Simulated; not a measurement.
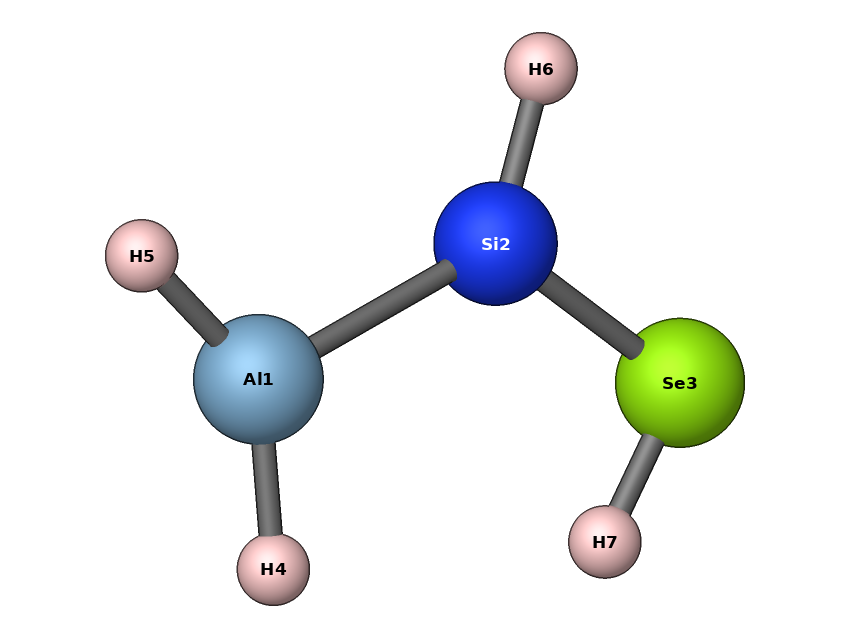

The questions are on Mulliken charges. Charge +1, singlet. Computed geometry: PBE0-D4/def2-TZVP optimisation. No frequency run is at hand to confirm it as a minimum. Properties computed with RKS PBE0-D4/def2-TZVP.

Q: Which atom carries the highest charge (most positive or least negative)?

A: Al1 (0.49 e).

Q: And the lowest?

A: H4 (−0.01 e).

List the Mulliken charges.

| atom | value (e) |
| --- | --- |
| Al1 | 0.49 |
| Si2 | 0.16 |
| Se3 | 0.06 |
| H4 | −0.01 |
| H5 | 0.00 |
| H6 | 0.10 |
| H7 | 0.19 |

Mulliken values depend strongly on the basis set and can even reverse the polarity of a bond.

The PBE0-D4/def2-TZVP relaxation behind this (7 atoms in its input) needed 42 s of wall time on 2 threads of Arm Neoverse V1. The host was shared with other jobs. The program was a development build.
